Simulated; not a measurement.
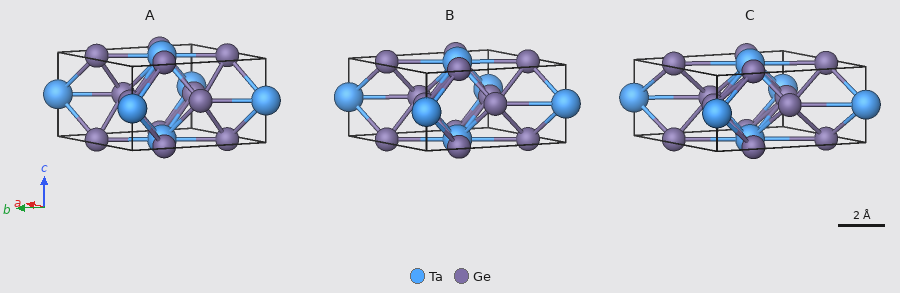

3 geometries from one relaxation of crystalline TaGe$_{4}$ (a generated structure, set up in I4/m) (coarse preliminary run), in shuffled order. The picture is a ball-and-stick view of the conventional cell (2 times the calculation's cell), seen from a free direction. Lengths and directions refer to the drawn axes.

These are results of an electronic-structure code, DFT PBE, scalar-relativistic, plane waves, PAW, not measurements. Settings: plane-wave cutoff 420 eV; k-point mesh 6 × 6 × 6; occupations gaussian; smearing width 0.1 eV; no spin polarisation; cell and atoms relaxed; force threshold 0.04 eV/Å; at most 70 steps.

> Order the frames from highest to lowest energy.

C, B, A. They are steps 0, 2, 6, at +142 meV per atom, +33.2 meV per atom relative to the last. The energy falls by 142 meV per atom in 5 accepted moves (6 points after the start). Largest force component: 0.46 eV/Å at the start, 0.02 eV/Å at the end. Pressure: −8.14 GPa at the start and −0.24 GPa at the end. At 1 point the geometry stayed and the basis and grid were re-selected for the new cell (energy shift of 0.3 meV per atom at most each time). The largest moves relative to the cell, 0.14 Å, are those of Ge atoms. Ta stays in place. Cell: a = b 7.575 → 6.794 Å (−10.3 %), c 3.388 → 3.751 Å (+10.7 %). Volume −10.9 %. Near-neighbour distances that change, for instance: Ge–Ta 3.388 → 2.903 Å, Ta–Ta 3.388 → 3.751 Å, Ge–Ge 2.934 → 2.687 Å, Ge–Ta 2.934 → 2.912 Å. Among the angles between lasting bonds that change: Ge–Ge–Ge 70.5° → 88.5°, Ta–Ge–Ta 70.5° → 80.2°, Ta–Ge–Ge 70.5° → 62.3°. The space group stays I4/m (No. 87).

Cost: the PBE cell relaxation behind this (5 atoms in its input) took 1.7 min (wall time) on one thread of Arm Neoverse N1, with a peak memory of 0.45 GiB. Command: `dft run input.yaml --threads 1 --pin off --max-ram 2560MiB --backend cpu --events-out ev --progress --plain --runs-dir out`. The host was shared, so the time is rough. The program was a development build.
